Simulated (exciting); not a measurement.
## A series of single points on GaMo

System: GaMo (P4/mmm, 2 atoms in the cell).
Method: Kohn-Sham DFT of a periodic cell, PBE, all-electron LAPW+lo, shipped species files, no spin polarisation (exciting sodium).

The 7 runs differ only in the geometry, by an even scaling of the cell at fixed fractional positions. The structure was made by swapping elements on the sites of another compound; it need not be a known phase.

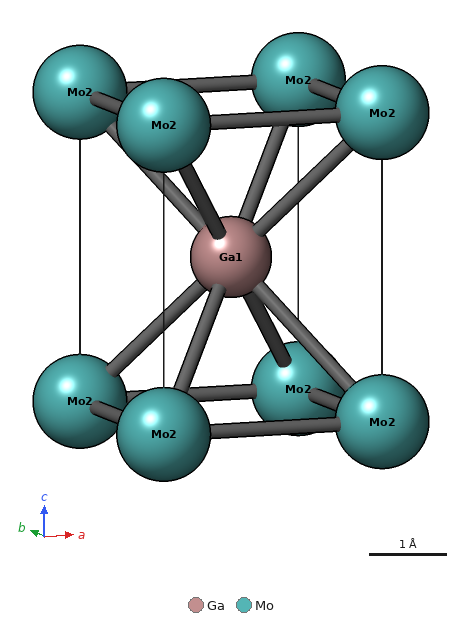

Figure 1. The structure of run 4 (ball-and-stick view of the cell of the calculation, seen slightly off an axis; atoms are numbered from 1 in the order of the input). An atom can appear more than once, as a periodic image.

### Input of run 4
```
<input>
  <title>GaMo</title>
  <structure speciespath="./" tshift="false">
    <crystal scale="1">
      <basevect>5.758226501856 0.000000000000 0.000000000000</basevect>
      <basevect>0.000000000000 5.758226501856 0.000000000000</basevect>
      <basevect>0.000000000000 0.000000000000 7.699697825322</basevect>
    </crystal>
    <species speciesfile="Ga.xml" rmt="2">
      <atom coord="0.500000000000 0.500000000000 0.500000000000"/>
    </species>
    <species speciesfile="Mo.xml" rmt="2.3">
      <atom coord="0.000000000000 0.000000000000 0.000000000000"/>
    </species>
  </structure>
  <groundstate do="fromscratch" ngridk="9 9 7" rgkmax="9" gmaxvr="14" lmaxapw="10" lmaxmat="10" lmaxvr="8" xctype="GGA_PBE" stype="Fermi Dirac" swidth="0.00183747" nempty="14" ValenceRelativity="iora*" epsengy="1e-05" epspot="1e-05" maxscl="60" tforce="true" outputlevel="normal"/>
</input>
```

Command:
```bash
OMP_NUM_THREADS=1 exciting_smp
```

Lattice vectors (Å) and fractional positions of run 4:
```
   3.047122    0.000000    0.000000
   0.000000    3.047122    0.000000
   0.000000    0.000000    4.074505
Ga  0.500000  0.500000  0.500000
Mo  0.000000  0.000000  0.000000
```

Run 3 has the same physical settings and fractional positions; its lattice vectors (Å) are:
```
   3.026671    0.000000    0.000000
   0.000000    3.026671    0.000000
   0.000000    0.000000    4.047158
```

### Results, with one run withheld

| run | volume per atom (Å³) | free energy per atom, from the lowest run given (meV) |
| --- | --- | --- |
| 1 | 17.781 | 0.00 |
| 2 | 18.159 | 45.48 |
| 3 | 18.537 | ? |
| 4 | 18.916 | 146.12 |
| 5 | 19.294 | 200.49 |
| 6 | 19.672 | 257.07 |
| 7 | 20.051 | 315.53 |

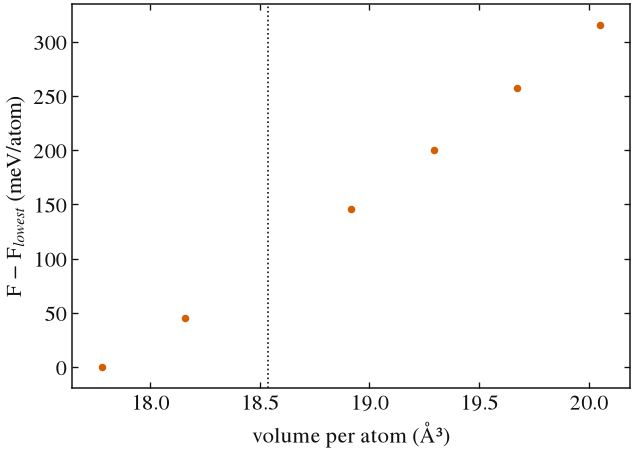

Figure 2. Free energy per atom of the runs given; the dotted line marks run 3.

Estimate the energy of run 3 from the others.

A cubic polynomial in V^(−2/3) (the Birch–Murnaghan form), fitted to the 6 runs given, misses them by at most 0.06 meV per atom. With x = V^(−2/3) − 0.14069 Å⁻², it reads F = 150.93 − 28510 x + 6.1159e+05 x² + 1.0435e+06 x³ (meV per atom). At run 3 it gives 94.26 meV per atom, and the run itself gives 94.36. The fit has no minimum inside this range.

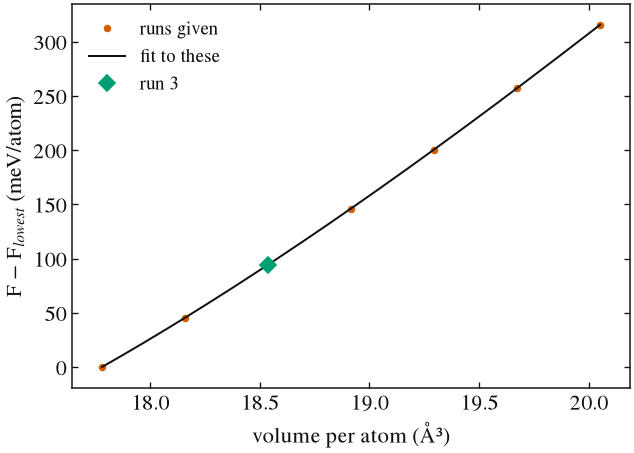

Figure 3. The fit and the withheld run.

### Some lines of the output (run 3)
```
[...]
 Total energy                               :     -5993.68320885
 Fermi energy                               :         0.33657728
 DOS at Fermi energy (states/Ha/cell)       :        67.05090750
 Absolute change in total energy   (target) :  0.281594E-04  ( 0.100000E-04)
 Total energy                               :     -5993.68320725
 Fermi energy                               :         0.33657736
 DOS at Fermi energy (states/Ha/cell)       :        67.05074716
 Absolute change in total energy   (target) :  0.159545E-05  ( 0.100000E-04)
 Total energy                               :     -5993.68321592
 Fermi energy                               :         0.33657734
 DOS at Fermi energy (states/Ha/cell)       :        67.05078266
 Absolute change in total energy   (target) :  0.866761E-05  ( 0.100000E-04)
 Total energy                               :     -5993.68321265
 DOS at Fermi energy (states/Ha/cell)       :        67.05077434
```

Wall time of the runs with 2 atoms in the input: PBE single point, 98 s; PBE equation of state (6 runs), 78 s to 2 min each. They ran on one thread of AMD EPYC 9R45 (Zen 5). The times give a sense of scale, and aren't a controlled comparison. The hosts were shared with other jobs.
